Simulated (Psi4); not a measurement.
# C2H4O2 (acetic acid): r2SCAN/6-311+G(d,p)

What is the vertical electron affinity of C2H4O2 (acetic acid) at r2SCAN/6-311+G**? 

The results are computed with Psi4 1.11.

4 further runs of the same task are left out: 4 set aside as unsound or not needed.

**1. The system as given**

The species is C2H4O2 (8 atoms), meant as a singlet with charge 0. As SMILES, `CC(=O)O`. The shape is that of a PBE0-D4/def2-TZVP optimisation. This is one conformer, not always the lowest.

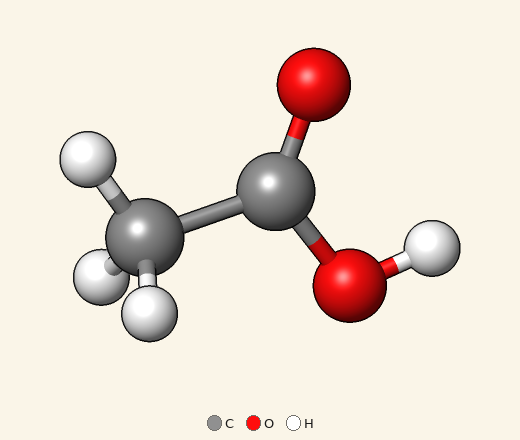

The structure, seen from a chosen angle (carbon grey, oxygen red, hydrogen white).

**2. Energy and forces at r2SCAN/6-311+G(d,p)**

Contents of c2h4o2.json:

```json
{
 "schema_name": "qcschema_input",
 "schema_version": 1,
 "molecule": {
  "schema_name": "qcschema_molecule",
  "schema_version": 2,
  "symbols": ["C", "C", "O", "O", "H", "H", "H", "H"],
  "geometry": [-0.02740103, 1.75763427, -0.4512666, 0.55274489, -0.89648607, 0.32578878, 2.59516089, -1.70245427, 0.89270662, -1.5352135, -2.35063033, 0.32465495, -0.85680182, 1.76594906, -2.34004786, -1.4206961, 2.57191726, 0.83355819, 1.69508433, 2.87502933, -0.42896783, -1.00287765, -4.02114822, 0.8431958],
  "molecular_charge": 0,
  "molecular_multiplicity": 1,
  "fix_symmetry": "c1"
 },
 "driver": "gradient",
 "model": {
  "method": "r2scan",
  "basis": "6-311+G**"
 },
 "keywords": {
  "puream": true,
  "e_convergence": 1e-09,
  "d_convergence": 1e-08,
  "scf_type": "pk",
  "dft_radial_points": 99,
  "dft_spherical_points": 590,
  "scf_properties": ["WIBERG_LOWDIN_INDICES", "QUADRUPOLE", "LOWDIN_CHARGES"]
 }
}
```

Launch:

```
$ psi4 --qcschema c2h4o2.json -n 1 --memory 1600MB
```

stdout:

```text
[...]
  Running in c1 symmetry.
[...]
  Nuclear repulsion =  121.695256611981378
[...]
  Multiplicity = 1
[...]
  Nalpha       = 16
  Nbeta        = 16
[...]
    Number of basis functions: 112
[...]
   @RKS iter   1:  -228.65826547933477   -1.72584e-01   8.57412e-03 ADIIS/DIIS
[...]
   @RKS iter  12:  -229.04094145386404   -2.84217e-12   3.61074e-09 DIIS
[...]
    Orbital Energies [Eh]
    ---------------------
    Doubly Occupied:
       1A    -19.005853     2A    -18.945433     3A    -10.172263
       4A    -10.049755     5A     -1.085668     6A     -0.993282
       7A     -0.734468     8A     -0.589070     9A     -0.465609
      10A     -0.452555    11A     -0.447783    12A     -0.386941
      13A     -0.369357    14A     -0.369270    15A     -0.302863
      16A     -0.252582
[...]
  @RKS Final Energy:  -229.04094145386404
   => Energetics <=
    Nuclear Repulsion Energy =            121.6952566119813781
    One-Electron Energy =                -553.0881921396565986
    Two-Electron Energy =                 231.7909295513371717
    DFT Exchange-Correlation Energy =     -29.4389354775259946
    Empirical Dispersion Energy =           0.0000000000000000
    VV10 Nonlocal Energy =                  0.0000000000000000
    Total Energy =                       -229.0409414538640362
[...]
 Multipole Moments:
 ------------------------------------------------------------------------------------
     Multipole            Electronic (a.u.)      Nuclear  (a.u.)        Total (a.u.)
 ------------------------------------------------------------------------------------
 L = 1.  Multiply by 2.5417464519 to convert [e a0] to [Debye]
 Dipole X            :          0.8731615           -1.5016879           -0.6285264
 Dipole Y            :         -3.0519986            3.2727274            0.2207288
 Dipole Z            :          0.9301596           -1.0977640           -0.1676043
 Magnitude           :                                                    0.6869191
 L = 2.  Multiply by 1.3450342976 to convert [e a0^2] to [Debye ang]
 Quadrupole XX       :        -99.4473631           78.1195862          -21.3277769
 Quadrupole XY       :         -0.3958771            1.4035493            1.0076723
[...]
  -Total Gradient:
     Atom            X                  Y                   Z
    ------   -----------------  -----------------  -----------------
       1        0.000760351313    -0.001506114887     0.000534495852
       2        0.002436593354    -0.007456164337     0.002335513948
       3       -0.012343178985     0.004878753180    -0.003431680973
       4        0.009144644395     0.003100206549     0.000833247051
       5        0.000577204104    -0.000182902965     0.000911820104
       6        0.000845790789    -0.000547111336    -0.000497033254
       7       -0.000742723710    -0.000484505329    -0.000006768241
       8       -0.000527362472     0.002174685307    -0.000646869795
[...]
```

The result, in JSON:

```text
{
 "driver": "gradient",
 "model": {
  "method": "r2scan",
  "basis": "6-311+G**"
 },
 "success": true,
 "return_result": [0.0007603513126288736, -0.0015061148865543605, 0.0005344958515654981, 0.002436593354040534, -0.007456164337136834, 0.0023355139476991665, -0.012343178984760006, 0.004878753180215495, -0.0034316809730305375, 0.009144644394706414, 0.0031002065492468645, 0.0008332470512824874, 0.000577204103672152, -0.0001829029647455421, 0.0009118201044664709, 0.000845790788752715, -0.0005471113361363023, -0.0004970332536141653, -0.000742723710398463, -0.00048450532893198894, -6.768241420730941e-06, -0.0005273624722200998, 0.0021746853070535588, -0.0006468697950808566],
 "properties": {
  "calcinfo_nbasis": 112,
  "calcinfo_nmo": 112,
  "calcinfo_nalpha": 16,
  "calcinfo_nbeta": 16,
  "calcinfo_natom": 8,
  "nuclear_repulsion_energy": 121.69525661198138,
  "return_energy": -229.04094145386404,
  "return_gradient": [0.0007603513126288736, -0.0015061148865543605, 0.0005344958515654981, 0.002436593354040534, -0.007456164337136834, 0.0023355139476991665, -0.012343178984760006, 0.004878753180215495, -0.0034316809730305375, 0.009144644394706414, 0.0031002065492468645, 0.0008332470512824874, 0.000577204103672152, -0.0001829029647455421, 0.0009118201044664709, 0.000845790788752715, -0.0005471113361363023, -0.0004970332536141653, -0.000742723710398463, -0.00048450532893198894, -6.768241420730941e-06, -0.0005273624722200998, 0.0021746853070535588, -0.0006468697950808566],
  "scf_one_electron_energy": -553.0881921396566,
  "scf_two_electron_energy": 231.79092955133717,
  "scf_xc_energy": -29.438935477525995,
  "scf_dipole_moment": [-0.6285263696393786, 0.22072877713574712, -0.1676043306127637],
  "scf_total_energy": -229.04094145386404,
  "scf_total_gradient": [0.0007603513126288736, -0.0015061148865543605, 0.0005344958515654981, 0.002436593354040534, -0.007456164337136834, 0.0023355139476991665, -0.012343178984760006, 0.004878753180215495, -0.0034316809730305375, 0.009144644394706414, 0.0031002065492468645, 0.0008332470512824874, 0.000577204103672152, -0.0001829029647455421, 0.0009118201044664709, 0.000845790788752715, -0.0005471113361363023, -0.0004970332536141653, -0.000742723710398463, -0.00048450532893198894, -6.768241420730941e-06, -0.0005273624722200998, 0.0021746853070535588, -0.0006468697950808566],
  "scf_iterations": 12
 }
}
```

Run time: 42 s. Hardware: 1 thread of Intel Xeon 6975P-C (Granite Rapids), shared host; peak memory 0.66 GiB.

**3. The doublet anion**

Contents of c2h4o2.in:

```
memory 1600 mb

molecule {
  -1 2
  C
  C 1 1.495311
  O 2 1.200013 1 125.97899
  O 2 1.346453 3 122.41665 1 179.99408
  H 1 1.091629 2 109.76219 3 121.13797
  H 1 1.091581 5 107.28544 2 -119.21769
  H 1 1.086557 6 110.18397 5 119.95974
  H 4 0.967526 2 106.44626 3 -0.0013
  symmetry c1
}

set basis 6-311+G**
set reference uks
set puream true
set e_convergence 1e-09
set d_convergence 1e-08
set scf_type pk
set dft_radial_points 99
set dft_spherical_points 590
set maxiter 200

e_tot, wfn = gradient("r2scan", return_wfn=True)
oeprop(wfn, "QUADRUPOLE", "WIBERG_LOWDIN_INDICES", "MAYER_INDICES")
```

Launch:

```
$ psi4 -n 1 c2h4o2.in c2h4o2.out
```

c2h4o2.out:

```text
[...]
  Running in c1 symmetry.
[...]
  Nuclear repulsion =  121.695241515313640
[...]
  Multiplicity = 2
[...]
  Nalpha       = 17
  Nbeta        = 16
[...]
    Number of basis functions: 112
[...]
   @UKS iter   1:  -228.32094335364849    1.64738e-01   1.04067e-02 ADIIS/DIIS
[...]
   @UKS iter  18:  -228.99914296465411   -4.26326e-12   6.75094e-09 DIIS
[...]
   @S^2 Observed:                7.507091398E-01
[...]
    Orbital Energies [Eh]
    ---------------------
    Alpha Occupied:
       1A    -18.839140     2A    -18.789790     3A    -10.014625
       4A     -9.888007     5A     -0.923197     6A     -0.834102
       7A     -0.575155     8A     -0.425530     9A     -0.309376
      10A     -0.293364    11A     -0.289051    12A     -0.230140
      13A     -0.210599    14A     -0.210383    15A     -0.143390
      16A     -0.097226    17A      0.092058
    Alpha Virtual:
      18A      0.110377    19A      0.124614    20A      0.147598
      21A      0.147782    22A      0.165092    23A      0.175107
      24A      0.182751    25A      0.224496    26A      0.267028
[...]
  @UKS Final Energy:  -228.99914296465411
   => Energetics <=
    Nuclear Repulsion Energy =            121.6952415153136400
    One-Electron Energy =                -558.1472098121844283
    Two-Electron Energy =                 236.9951555260624616
    DFT Exchange-Correlation Energy =     -29.5423301938457747
    Empirical Dispersion Energy =           0.0000000000000000
    VV10 Nonlocal Energy =                  0.0000000000000000
    Total Energy =                       -228.9991429646541121
[...]
  -Total Gradient:
     Atom            X                  Y                   Z
    ------   -----------------  -----------------  -----------------
       1        0.000013459949     0.001680440710    -0.000028188125
       2        0.000002087157    -0.015585330573     0.004370383889
       3       -0.000000624267     0.019730958937    -0.010195112550
       4       -0.000002135623    -0.006652378863     0.016359384065
       5        0.001395630866    -0.000864458557     0.002316440797
       6       -0.001412036287    -0.000878454521     0.002324842055
       7        0.000001351851     0.002354553888     0.003790807612
       8        0.000002269685     0.000087865918    -0.018867339433
[...]
 Multipole Moments:
 ------------------------------------------------------------------------------------
     Multipole            Electronic (a.u.)      Nuclear  (a.u.)        Total (a.u.)
 ------------------------------------------------------------------------------------
 L = 1.  Multiply by 2.5417464519 to convert [e a0] to [Debye]
 Dipole X            :          0.0002826           -0.0001474            0.0001352
 Dipole Y            :         -0.8719970            0.7732165           -0.0987805
 Dipole Z            :          3.8785825           -3.6841599            0.1944226
 Magnitude           :                                                    0.2180774
 L = 2.  Multiply by 1.3450342976 to convert [e a0^2] to [Debye ang]
 Quadrupole XX       :        -34.0407332            5.5196693          -28.5210639
 Quadrupole XY       :          0.0050353           -0.0048393            0.0001960
[...]
```

Wall time 83 s (1 thread of Intel Xeon 6975P-C (Granite Rapids), shared host); peak memory 0.66 GiB.

**4. Summary of results**

At r2SCAN/6-311+G**:

| quantity | value |
| --- | --- |
| singlet C2H4O2: total energy | -229.04094 Eh |
| singlet C2H4O2: dipole moment | 1.75 D |
| singlet C2H4O2: HOMO energy | -6.87 eV |
| singlet C2H4O2: LUMO energy | -0.77 eV |
| singlet C2H4O2: HOMO–LUMO gap | 6.10 eV |
| singlet C2H4O2: largest force on an atom | 0.705 eV/Å |
| doublet anion: total energy | -228.99914 Eh |
| doublet anion: HOMO energy (highest over α and β) | 2.51 eV |
| doublet anion: LUMO energy (lowest over α and β) | 3.00 eV |
| doublet anion: ⟨S²⟩ | 0.751 |
| doublet anion: largest force on an atom | 1.142 eV/Å |
| vertical electron affinity (to the doublet anion) | -1.137 eV |

In words: The anion lies 1.14 eV (26 kcal/mol) above the neutral: the electron isn't bound at this level, and such a value depends on the basis. The largest force (singlet C2H4O2) is 0.70 eV/Å: the shape isn't a stationary point for this species at this level. The HOMO (doublet anion) lies at positive energy, 2.51 eV, as semi-local functionals often give for anions; only total energies tell whether the electron is bound.
